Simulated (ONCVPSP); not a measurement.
**Copper: generating and testing an ONCV potential**

Task: generate the file, and judge it by its errors in other configurations, its logarithmic derivatives, its ghosts and its cutoff.

The numbers are computed with ONCVPSP 4.0.1.1 (patched build) (PBE, scalar-relativistic, spin-unpolarised reference atom).

**1. The atom and the settings**

The settings as typed:

```
element                 : copper (Cu, Z = 29)
type                    : optimised norm-conserving Vanderbilt (ONCV)
frozen core             : [Ne]
valence charge          : 19
reference configuration : 3s2 3p6 3d10 4s1
partial waves           : 3s+4s: rc 1.15 bohr, ncon 4, nbas 8, qcut 13.6 1/bohr, 2 projectors; 3p: rc 1.00 bohr, ncon 3, nbas 6, qcut 11.7 1/bohr, 2 projectors, debl 2.6 Ha; 3d: rc 0.95 bohr, ncon 4, nbas 9, qcut 14.4 1/bohr, 1 projector
local potential         : polynomial inside 0.95 bohr (lpopt 5, dvloc0 0 Ha)
core correction         : Teter function, fcfact 5.25, rcfact 1.65
```

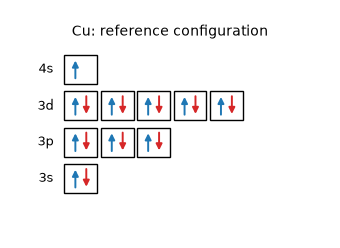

The outer shells as boxes. The arrows follow Hund's rule for the drawing; the calculation itself is spin-unpolarised.

**2. Generation**

Input file Cu.dat:

```
# ATOM AND REFERENCE CONFIGURATION
# atsym  z   nc   nv     iexc    psfile
  Cu 29.00    3    4        4      upf
#
#   n    l    f
    1    0    2.00
    2    0    2.00
    2    1    6.00
    3    0    2.00
    3    1    6.00
    3    2   10.00
    4    0    1.00
#
# PSEUDOPOTENTIAL AND OPTIMIZATION
# lmax
    2
#
#   l,   rc,      ep,       ncon, nbas, qcut
    0    1.15    0.00    4    8   13.60
    1    1.00    0.00    3    6   11.70
    2    0.95    0.00    4    9   14.40
#
# LOCAL POTENTIAL
# lloc, lpopt,  rc(5),   dvloc0
    4    5    0.95    0.00
#
# VANDERBILT-KLEINMAN-BYLANDER PROJECTORs
# l, nproj, debl
    0    2    1.50
    1    2    2.60
    2    1    3.40
#
# MODEL CORE CHARGE
# icmod, fcfact, rcfact
    3    5.25    1.65
#
# LOG DERIVATIVE ANALYSIS
# epsh1, epsh2, depsh
   -6.00    5.00    0.04
#
# OUTPUT GRID
# rlmax, drl
    6.00    0.01
#
# TEST CONFIGURATIONS
# ncnf
    4
# nvcnf
#   n    l    f
    4
    3    0    2.00
    3    1    6.00
    3    2   10.00
    4    0    0.00
#
    4
    3    0    2.00
    3    1    6.00
    3    2    9.00
    4    0    0.00
#
    4
    3    0    2.00
    3    1    6.00
    3    2    8.00
    4    0    0.00
#
    5
    3    0    2.00
    3    1    6.00
    3    2   10.00
    4    0    0.00
    4    1    1.00
#
```

Run with:

```
$ oncvpsp.x < Cu.dat > Cu.out
```

What the program wrote to Cu.out (without the consistency checks and plot data):

```text
ONCVPSP  (Optimized Norm-Conservinng Vanderbilt PSeudopotential)
scalar-relativistic version 4.0.1.1, modified

#   n    l    f        energy (Ha)
    1    0    2.00    -3.2527452E+02
    2    0    2.00    -3.9045224E+01
    2    1    6.00    -3.3698282E+01
    3    0    2.00    -4.2152924E+00
    3    1    6.00    -2.6512387E+00
    3    2   10.00    -1.8516466E-01
    4    0    1.00    -1.6941097E-01

Reference configufation results
  iterations    31
  all-electron total energy (Ha)   -1.65484922D+03

Begin loop to  construct optimized pseudo wave functions
and semi-local pseudopoentials for all angular momenta

Calculating optimized projector #   1

 for l=   0

    Fraction of norm inside rc  0.932761
    Optimizing pswf for qcut=  13.61 a_B^-1,  ecut=  92.65 Ha
    Residual kinetic energy error=  2.61D-08 Ha

    Energy error per electron        Cutoff
         Ha          eV             Ha
         0.01000     0.27211       40.78
         0.00100     0.02721       53.45
         0.00010     0.00272       64.09
         0.00001     0.00027       72.59

Calculating optimized projector #   2

 for l=   0

    Fraction of norm inside rc  0.027477
    Optimizing pswf for qcut=  13.61 a_B^-1,  ecut=  92.65 Ha
    Residual kinetic energy error=  3.95D-09 Ha

    Energy error per electron        Cutoff
         Ha          eV             Ha
         0.01000     0.27211       22.26
         0.00100     0.02721       42.52
         0.00010     0.00272       56.38
         0.00001     0.00027       67.59

WARNING wellstate: negative energy specified for n= 4 l=  1
WARNING scattering state with energy  0.25000000
WARNING will be used for the first projector

   Wellstate for l =  1  n =  4
     eigenvalue =   0.2500
     asymptotic potential =   0.7500
     half-point radius =  3.5201

Calculating optimized projector #   1

 for l=   1

    Fraction of norm inside rc  0.815816
    Optimizing pswf for qcut=  11.69 a_B^-1,  ecut=  68.38 Ha
    Residual kinetic energy error=  7.06D-07 Ha

    Energy error per electron        Cutoff
         Ha          eV             Ha
         0.01000     0.27211       36.14
         0.00100     0.02721       45.75
         0.00010     0.00272       53.82
         0.00001     0.00027       60.51

Calculating optimized projector #   2

 for l=   1

    Fraction of norm inside rc  0.033569
    Optimizing pswf for qcut=  11.69 a_B^-1,  ecut=  68.38 Ha
    Residual kinetic energy error=  1.69D-07 Ha

    Energy error per electron        Cutoff
         Ha          eV             Ha
         0.01000     0.27211       25.60
         0.00100     0.02721       36.25
         0.00010     0.00272       45.94
         0.00001     0.00027       53.65

Calculating optimized projector #   1

 for l=   2

    Fraction of norm inside rc  0.562609
    Optimizing pswf for qcut=  14.41 a_B^-1,  ecut= 103.86 Ha
    Residual kinetic energy error=  1.12D-04 Ha

    Energy error per electron        Cutoff
         Ha          eV             Ha
         0.01000     0.27211       77.36
         0.00100     0.02721       90.87
         0.00010     0.00272      105.85
         0.00001     0.00027      644.45

Construct Vanderbilt / Kleinmman-Bylander projectors

B matrix Hermiticity error, ll=   0
   1   2    4.2285E-04

  Orthonormal projector coefficients  1.7832E+01  2.0727E+00

B matrix Hermiticity error, ll=   1
   1   2    3.3910E-04

  Orthonormal projector coefficients  2.3258E+00 -4.9086E-01

Model core correction analysis
  based on d2Exc/dn_idn_j

d2excae - all-electron derivatives

   -4.338144D-02   -4.014180D-02   -2.757816D-02   -1.541291D-03
   -4.014198D-02   -3.848482D-02   -2.725529D-02   -1.864240D-03
   -2.757852D-02   -2.725551D-02   -2.460790D-02   -7.274296D-03
   -1.541147D-03   -1.863896D-03   -7.272240D-03   -3.482237D-02

d2excps - pseudofunction derivatives with no core correction

   -4.511942D-02   -4.115452D-02   -3.027446D-02   -1.698124D-03
   -4.115479D-02   -3.916710D-02   -2.996427D-02   -1.932883D-03
   -3.027491D-02   -2.996444D-02   -2.610875D-02   -7.366610D-03
   -1.697815D-03   -1.932538D-03   -7.364556D-03   -3.483005D-02

rms 2nd derivative error    1.522397E-03

rmatch, rhocmatch    0.3500   79.2720

Teter function model core charge with specified parameters

d2excps - pseudofunction derivatives with core correction

   -3.691605D-02   -3.567387D-02   -2.706614D-02   -1.280360D-03
   -3.567390D-02   -3.491518D-02   -2.718728D-02   -1.653022D-03
   -2.706631D-02   -2.718741D-02   -2.410703D-02   -7.203925D-03
   -1.280198D-03   -1.652667D-03   -7.201868D-03   -3.480918D-02

rms 2nd derivative error    2.442974E-03

Pseudoatom total energy -196.995858

Diagnostic tests using Vanderbilt-Kleinman-Bylander pseudopotentials
  1 or more projectors used as specified by nproj input data

   l    rcore       rmatch      e in        delta e   norm test  slope test

   0   1.1508592   1.1858018  -4.2152924   0.0000169   1.0002205   1.0002101
   0   1.1508592   1.1858018  -0.1694110   0.0000069   1.0000664   1.0000497

   1   1.0029254   1.0333764  -2.6512387  -0.0000160   1.0002142   1.0002463
   1   1.0029254   1.0333764   0.2500000   0.0000301   1.0004317   1.0004317

   2   0.9503571   0.9792120  -0.1851647   0.0000037   1.0000038   1.0000085

 Testing for bound ghosts
   n   l    E NL Schr. Eq   E Basis Diag.   E Cutoff

   1   0       -4.215275       -4.215271    199.24
   2   0       -0.169404        0.076648    199.24

   2   1       -2.651255       -2.650925    154.11

   3   2       -0.185161       -0.152903    380.96

 Testing for highly-localized positive-energy ghosts
       l    <radius>/rc     E Basis Diag.   E Cutoff

Test configuration 0

   n   l     f        eae           eps        diff
   1   0  2.0000 -325.27451999
   2   0  2.0000  -39.04522397
   2   1  6.0000  -33.69828223
   3   0  2.0000   -4.21529237   -4.21527550    1.69D-05
   3   1  6.0000   -2.65123870   -2.65125475   -1.60D-05
   3   2 10.0000   -0.18516466   -0.18516098    3.69D-06
   4   0  1.0000   -0.16941097   -0.16940406    6.91D-06

    Total energies and differences
      AE_ref= -1.65484922D+03  AE_tst= -1.65484922D+03  dif=  0.00D+00
      PS_ref= -1.96995858D+02  PS_tst= -1.96995858D+02  dif=  1.96D-12
      PSP excitation error= -1.96D-12

Test configuration 1

   n   l     f        eae           eps        diff
   1   0  2.0000 -325.59186900
   2   0  2.0000  -39.35290449
   2   1  6.0000  -34.00678728
   3   0  2.0000   -4.53200588   -4.53150004    5.06D-04
   3   1  6.0000   -2.96913099   -2.96870354    4.27D-04
   3   2 10.0000   -0.50194273   -0.50191125    3.15D-05

    Total energies and differences
      AE_ref= -1.65484922D+03  AE_tst= -1.65454971D+03  dif=  3.00D-01
      PS_ref= -1.96995858D+02  PS_tst= -1.96696405D+02  dif=  2.99D-01
      PSP excitation error=  5.94D-05

Test configuration 2

   n   l     f        eae           eps        diff
   1   0  2.0000 -326.21755518
   2   0  2.0000  -39.99094519
   2   1  6.0000  -34.64342349
   3   0  2.0000   -5.15541721   -5.15604631   -6.29D-04
   3   1  6.0000   -3.58743895   -3.58802753   -5.89D-04
   3   2  9.0000   -1.08881248   -1.08916396   -3.51D-04

    Total energies and differences
      AE_ref= -1.65484922D+03  AE_tst= -1.65376575D+03  dif=  1.08D+00
      PS_ref= -1.96995858D+02  PS_tst= -1.95912259D+02  dif=  1.08D+00
      PSP excitation error= -1.31D-04

Test configuration 3

psatom: WARNING lschvkbb convergence error n,l,iter=   3   2   3
ea(ii),et,emin,emax -1.851610E-01 -2.036771E-01 -2.036771E-01 -2.036771E-01
run_config: WARNING for fully non-local PS atom, stg. 1
 WARNING no output for configuration 4

Test configuration 4

   n   l     f        eae           eps        diff
   1   0  2.0000 -325.35257577
   2   0  2.0000  -39.11764987
   2   1  6.0000  -33.77112875
   3   0  2.0000   -4.29346797   -4.29320000    2.68D-04
   3   1  6.0000   -2.73003682   -2.72982131    2.16D-04
   3   2 10.0000   -0.26287165   -0.26286784    3.81D-06
   4   1  1.0000   -0.06302347   -0.06301680    6.66D-06

    Total energies and differences
      AE_ref= -1.65484922D+03  AE_tst= -1.65469714D+03  dif=  1.52D-01
      PS_ref= -1.96995858D+02  PS_tst= -1.96843814D+02  dif=  1.52D-01
      PSP excitation error=  3.78D-05
```

Wall time 4.5 s (1 thread of Neoverse-N1, shared host).

The projector energies used in the p channel were -2.651, 0.250 Ha; the program set a typed value aside.

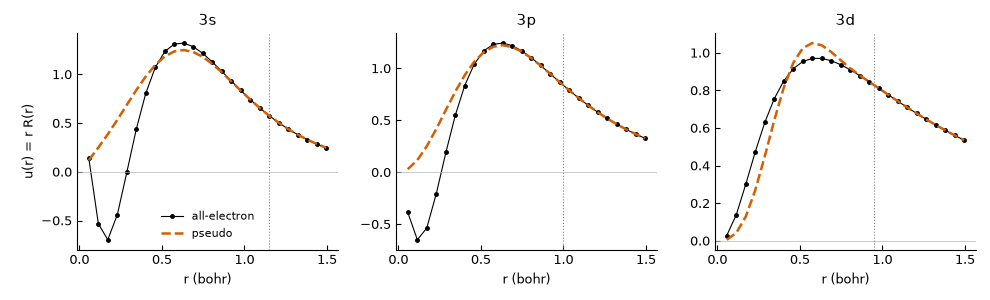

Bound waves of the atom and their pseudo partners (3s, 3p, 3d), with the matching radii dotted. The curves join 26 sampled radii, too few to resolve the innermost nodes.

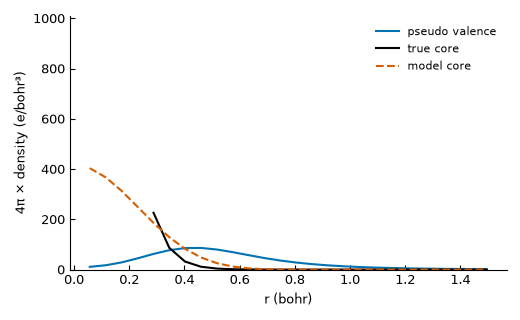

Valence density, true core and model core. The true core is left out near the nucleus, where the program caps it.

**3. Transferability, from the output's test configurations**

1 test gave no usable energy difference (3s2 3p6 3d8 4s0).

Energies count from the reference configuration 3s2 3p6 3d10 4s1; the error is all-electron less pseudo.

| valence configuration | charge | ΔE all-electron (eV) | error AE − PS (meV) |
| --- | --- | --- | --- |
| 3s2 3p6 3d10 4s0 | +1 | 8.150 | +1.6 |
| 3s2 3p6 3d9 4s0 | +2 | 29.483 | -3.6 |
| 3s2 3p6 3d10 4s0 4p1 | 0 | 4.138 | +1.0 |

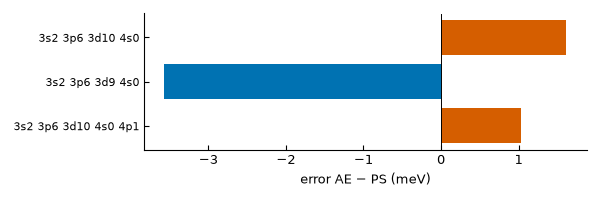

Error of the potential in each test configuration.

**4. Scattering by logarithmic derivatives**

Taken from the files of the generation run. The phase is arctan(r·R′/R) of the radial function R, unwrapped, with energies in Ha. A pole is an energy at which the radial function vanishes at the test radius. The pseudo phase is shifted by a multiple of π to meet the all-electron one at the reference energy. Levels narrower than the energy grid can be missing from the poles. The last column is the largest difference on the grid between −0.5 and +0.5 Ha.

```tsv
channel	radius (bohr)	reference (Ha)	poles AE	poles PS	window around the reference with phases within 0.05 rad (Ha)	largest difference near zero (rad)
s	1.16	-0.17	-3.31	-3.31	the whole range	0.000
p	1.01	-2.65	-0.49	-0.49	the whole range	0.000
d	0.96	-0.19	2.38	2.50	below 4.8	0.002
```

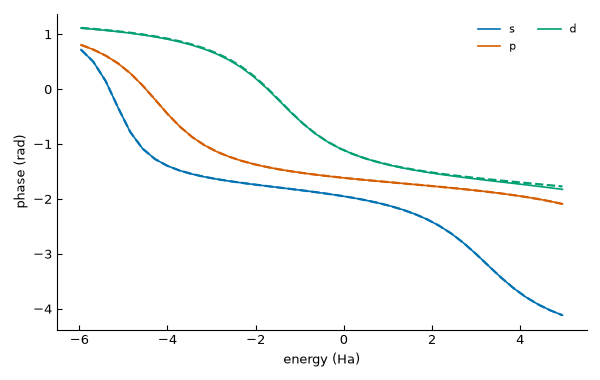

Phases by channel: all-electron solid, pseudo dashed.

**5. Convergence and ghost test**

From the same output: the cutoffs (Ha) at which the residual kinetic energy of the hardest occupied pseudo-wave falls to 1 and 0.1 mHa per electron are 91 Ha and 106 Ha.

The program's own ghost test: no bound ghost flagged; no localised positive-energy state flagged.

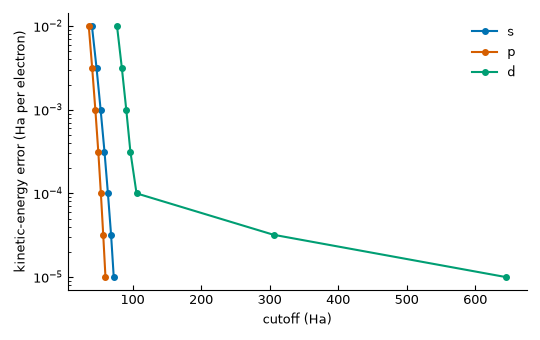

Convergence profile of the first projector's wave in each channel.

**6. Summary of results**

| quantity | value |
| --- | --- |
| cutoffs for 1 and 0.1 mHa per electron, occupied waves | 91 Ha and 106 Ha |
| bound ghosts | none found |
| GHOST(+) flags | none at low energy |
| largest test error (AE − PS) | -3.6 meV, for 3s2 3p6 3d9 4s0 (1 test unsolved) |
| largest phase difference near zero energy, channels read | 0.002 rad |
| rms error of d²Exc/dn², without and with the model core | 1.52 and 2.44 mHa |
| projector energies reset by the program | p: -2.651, 0.250 Ha |

**Reading.** The worst unpolarised test, 3s2 3p6 3d9 4s0, is off by 3.6 meV on 29.5 eV; by total energies transferability rates as very good where solved. Of the tests 1 gave no usable energy difference, which is a warning in itself. It counts as very hard, with 91 Ha needed at the looser tolerance. At the looser tolerance the 3d wave is the slowest; 3s needs 53 Ha. No bound ghost shows below the valence levels. Near zero energy the phases of the channels with partial waves agree within 0.002 rad. All of this concerns the isolated atom, not yet a solid.
